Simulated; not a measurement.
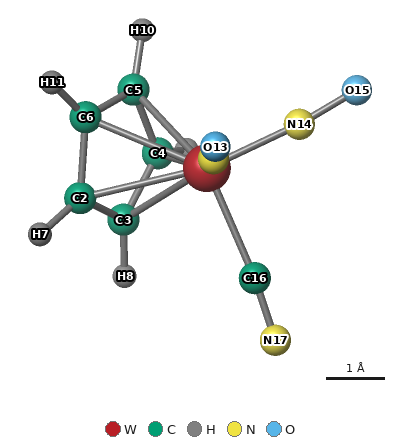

*The input geometry (ball-and-stick view, seen at an oblique angle; atoms are numbered from 1 in the order of the input). Sticks mark near contacts.*

Single-point calculation, with input and output: C6H5N3O2W

- system: C6H5N3O2W (WCp(NO)2(CN)), SMILES N#[C][W-]1234(<-[N]#[O+])(<-[N]#[O+])<-[cH]5[cH]->1[cH]->2[cH-]->3[cH]->45
- method: r2SCAN/def2-TZVP, RKS, core potentials def2-TZVP

The geometry comes from this level: GFN2-xTB.

The input
```yaml
basis:
  gaussian:
    orbitals: def2-TZVP
crystal:
  periodic: [false, false, false]
  atoms:
    - {symbol: W, position_ang: [0.073970, 0.120580, -0.734970]}
    - {symbol: C, position_ang: [0.691250, -0.995810, 1.212670]}
    - {symbol: C, position_ang: [-0.728170, -0.974800, 1.189570]}
    - {symbol: C, position_ang: [-1.156330, 0.374940, 1.230500]}
    - {symbol: C, position_ang: [0.005880, 1.196370, 1.330490]}
    - {symbol: C, position_ang: [1.141000, 0.352410, 1.322420]}
    - {symbol: H, position_ang: [1.303400, -1.878940, 1.361430]}
    - {symbol: H, position_ang: [-1.371540, -1.844620, 1.247630]}
    - {symbol: H, position_ang: [-2.177130, 0.708570, 1.387110]}
    - {symbol: H, position_ang: [0.007280, 2.258500, 1.541650]}
    - {symbol: H, position_ang: [2.161050, 0.659900, 1.522050]}
    - {symbol: "N", position_ang: [1.506320, 0.084000, -1.816990]}
    - {symbol: O, position_ang: [2.484830, 0.146120, -2.463640]}
    - {symbol: "N", position_ang: [-0.643820, 1.356310, -1.822160]}
    - {symbol: O, position_ang: [-1.061650, 2.239280, -2.473800]}
    - {symbol: C, position_ang: [-0.851460, -1.447420, -1.789390]}
    - {symbol: N, position_ang: [-1.384860, -2.355410, -2.244580]}
hamiltonian:
  xc: {name: r2SCAN}
```

Command:
```bash
dft run job.yaml --threads 16 --pin off --max-ram 1889MiB --events-out events.jsonl --progress --plain --runs-dir runs
```

What the program printed
```
Functional definition: r2SCAN
  name "r2SCAN"
  parameter k0 = 0.174
  parameter k1 = 0.065
  parameter a1 = 4.9479
  exchange = r2scan_x(k0 = k0, k1 = k1, a1 = a1)
  correlation = r2scan_c
2391 factors; their error is unknown
the host lacks memory for fits, so the integrals are decomposed
Error: with its mean field the run needs 2.24 GiB of memory, and 1.84 GiB are given
```

Outcome

- outcome: refused by the program
- hardware: 16 threads of Arm Neoverse N1, 90 GiB of memory available, host not shared

The program refused the input: “with its mean field the run needs 2.24 GiB of memory, and 1.84 GiB are given”

Time and hardware: the run behind this (17 atoms in its input) lasted 1.1 s of wall time on 16 threads of Arm Neoverse N1. The program was a development build.
